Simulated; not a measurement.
# Calculations on SiH2BrCl3

**1. Relaxation**

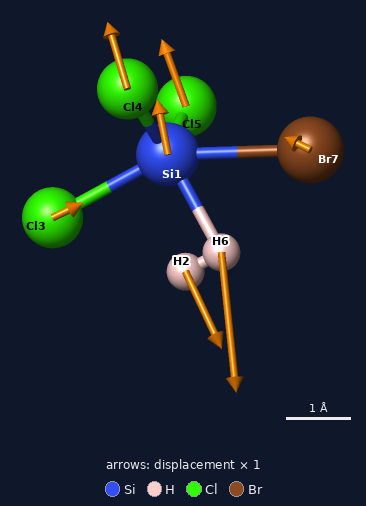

This is a relaxation of SiH2BrCl3 (started from a transition state, displaced along its imaginary mode). The starting structure is drawn; orange arrows show the displacements, at their true length. The two geometries are superimposed by the best rigid fit.

Style: ball-and-stick. Shown at a tilt.

These are results of RKS PBE0-D4/def2-TZVP, not measurements. Settings: force threshold 0.005 eV/Å; at most 200 steps.

> Which element moves most?

Hydrogen: up to 2.26 Å, against 1.16 Å for chlorine.

> What happened in the run?

Over 26 accepted moves (33 points after the start) the energy falls by 213.6 kJ/mol. Largest force component: 4 eV/Å at the start, 0.0014 eV/Å at the end. The line search rejected the trial steps at points 12, 14, 16, 23, 25, 27, 32 of the run, counted from 0. The forces were under the threshold at step 22 (counted from 0), but the run went on from there. The largest move after the best rigid fit is that of H6, 2.26 Å. By element the largest moves are H 2.26 Å, Cl 1.16 Å, Si 0.90 Å, Br 0.49 Å. Near-neighbour distances that change, for instance: Si1–H6 1.818 → 4.889 Å, Si1–H2 1.894 → 4.144 Å, H6–Br7 2.166 → 4.136 Å, Si1–Br7 2.356 → 2.188 Å. Bond angles that change, for instance: Cl3–Si1–Br7 153.1° → 109.6°, Cl4–Si1–Cl5 125.3° → 109.3°, Cl4–Si1–Br7 93.7° → 109.7°.

**2. Relaxation**

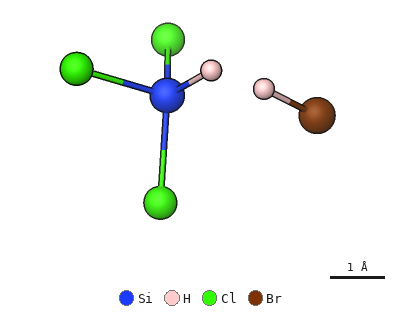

This is the input geometry for a relaxation of SiH$_{2}$BrCl$_{3}$ (started from a transition state, displaced along its imaginary mode). A ball-and-stick model, seen from a free direction.

Level of theory: RKS PBE0-D4/def2-TZVP.

Input
```yaml
crystal:
  periodic: [false, false, false]
  atoms:
    - {symbol: Si, position_ang: [-0.282172, -0.439864, -0.064705]}
    - {symbol: H, position_ang: [1.130201, -0.204815, -0.429590]}
    - {symbol: Cl, position_ang: [-0.244510, -2.281748, -0.930398]}
    - {symbol: Cl, position_ang: [-0.759719, -0.707714, 1.888063]}
    - {symbol: Cl, position_ang: [-1.674689, 0.596842, -1.138561]}
    - {symbol: H, position_ang: [1.117513, 0.887108, -0.010265]}
    - {symbol: Br, position_ang: [0.713276, 2.150191, 0.685557]}
basis:
  gaussian: {orbitals: def2-TZVP}
hamiltonian: {xc: pbe0, dispersion: d4}
relax: {f_tol: 0.005, max_steps: 200}
```

Run as
```bash
dft run in.yaml --threads 8 --pin off --events-out ev --progress --plain --max-ram 19148MiB
```

Predict the outcome.

Answer. The energy falls by 1.179 eV in 79 accepted moves (93 points after the start). The largest force component goes from 1.3 to 0.0013 eV/Å. The line search rejected the trial steps at points 16, 19, 26, 31, 34, 40, 43, 45 and more of the run, counted from 0. The forces were under the threshold at step 51 (counted from 0), but the run went on from there. The atom that moves furthest after the best rigid fit is H6 (1.75 Å). Largest moves by element: H 1.75 Å, Br 0.85 Å, Cl 0.69 Å, Si 0.56 Å. Near-neighbour distances that change, for instance: Si1–H6 1.929 → 3.436 Å, Si1–Br7 2.874 → 4.059 Å, Cl4–Br7 3.433 → 4.214 Å, Cl5–Br7 3.383 → 3.972 Å. Bond angles that change, for instance: H2–Si1–Cl3 91.2° → 109.9°, H2–Si1–Cl4 118.9° → 110.2°, H2–Si1–Cl5 116.2° → 109.1°.

Step by step:

| step | E − E(0), eV | largest force component, eV/Å | note |
| --- | --- | --- | --- |
| 0 | 0.0000 | 1.2716 |  |
| 1 | -0.5502 | 1.3890 |  |
| 2 | -0.9153 | 1.0281 |  |
| 3 | -1.0517 | 0.7815 |  |
| 4 | -1.1046 | 0.3214 |  |
| 5 | -1.1140 | 0.0380 |  |
| 6 | -1.1153 | 0.0480 |  |
| 7 | -1.1171 | 0.0202 |  |
| 8 | -1.1179 | 0.0679 |  |
| 9 | -1.1195 | 0.0954 |  |
| 10 | -1.1209 | 0.1405 |  |
| 14 | -1.1215 | 0.2167 |  |
| 19 | -1.1242 | 0.4493 | rejected |
| 23 | -1.1452 | 0.0323 |  |
| 27 | -1.1510 | 0.0447 |  |
| 32 | -1.1538 | 0.0706 |  |
| 36 | -1.1556 | 0.1399 |  |
| 41 | -1.1589 | 0.0247 |  |
| 45 | -1.1593 | 0.2038 | rejected |
| 49 | -1.1616 | 0.0638 |  |
| 54 | -1.1623 | 0.0395 |  |
| 58 | -1.1625 | 0.1059 | rejected |
| 62 | -1.1629 | 0.0116 |  |
| 67 | -1.1592 | 0.4855 | rejected |
| 71 | -1.1655 | 0.1516 |  |
| 76 | -1.1695 | 0.0160 |  |
| 80 | -1.1712 | 0.1565 |  |
| 84 | -1.1757 | 0.1040 |  |
| 89 | -1.1782 | 0.0740 |  |
| 93 | -1.1787 | 0.0013 |  |

Final geometry:

```xyz
7

Si   -0.2213   -0.9834   -0.1922
H     1.2177   -0.7457   -0.3557
Cl   -0.7180   -2.7818   -0.9879
Cl   -0.7177   -0.9421    1.7714
Cl   -1.2564    0.4762   -1.1745
H     0.2642    2.4082    0.0705
Br    1.4313    2.5686    0.8687
```

The end point in the same view:

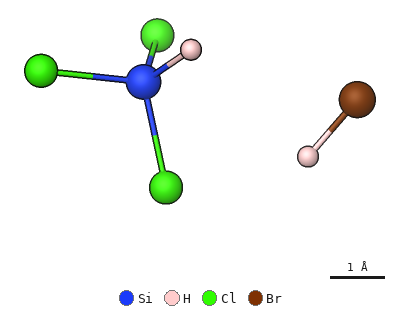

**3. Reaction**

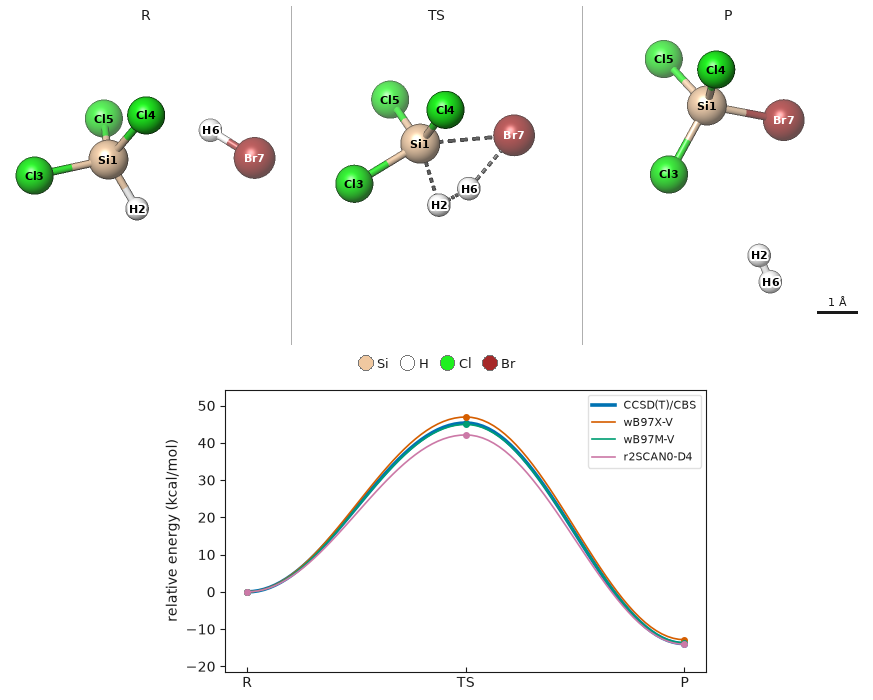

A reaction step of SiH2BrCl3, with its energy diagram. Style: ball-and-stick. Shown at a tilt. Dashed sticks mark bonds that form or break.

Stationary points at PBE0-D4/def2-TZVP, single-point energies with CCSD(T)/CBS, wB97X-V, wB97M-V, r2SCAN0-D4 (def2-TZVPP where no basis is named). The energies are electronic, without zero-point or thermal terms, and both ends are the minima reached downhill from the saddle, with any fragments still in contact. CCSD(T)/CBS stands for a frozen-core estimate: MP2 correlation extrapolated from def2-TZVPP and def2-QZVPP, CCSD(T) minus MP2 from the smaller set.

> Describe the step and its energetics.

Counted by bonded pieces, R holds HBr + SiHCl₃ and P holds H₂ + SiBrCl₃. From R over the saddle to P, bonds form: Si1–Br7 (4.06 → 2.61 → 2.19 Å), H2–H6 (3.32 → 0.92 → 0.75 Å). Bonds break: Si1–H2 (1.47 → 1.67 → 4.14 Å), H6–Br7 (1.42 → 1.82 → 4.14 Å). The saddle has one imaginary mode, 779i cm⁻¹. With CCSD(T)/CBS the barrier is 45.3 kcal/mol from R and 59.2 kcal/mol from P, and P lies 13.9 kcal/mol below R.

| level | barrier from R (kcal/mol) | barrier from P (kcal/mol) | P less R (kcal/mol) |
| --- | --- | --- | --- |
| CCSD(T)/CBS | 45.3 | 59.2 | −13.9 |
| wB97X-V | 46.9 | 59.8 | −12.9 |
| wB97M-V | 44.9 | 58.6 | −13.7 |
| r2SCAN0-D4 | 42.1 | 56.2 | −14.1 |

Against CCSD(T)/CBS, wB97M-V comes closest on the barrier from R (−0.4 kcal/mol) and r2SCAN0-D4 misses most (−3.2 kcal/mol).

Limits of the set-up: the start holds two separate molecules, 2.8 Å apart at their closest, whose relative position is a soft coordinate.

Wall time of the runs with 7 atoms in the input, where recorded: r2SCAN0-D4/def2-TZVPP (3 runs), 4.2 to 4.5 s each; wB97X-V/def2-TZVPP (3 runs), 5.5 to 6 s each; wB97M-V/def2-TZVPP (3 runs), 6.5 to 7.5 s each; PBE0-D4/def2-TZVP vibrational analysis (3 runs), 93 s to 1.7 min each; PBE0-D4/def2-TZVP (2 runs), 1.7 to 4.5 min each. They ran on 8 threads of Arm Neoverse V2. This isn't a like-for-like benchmark. The hosts were shared, and the program was a development build.
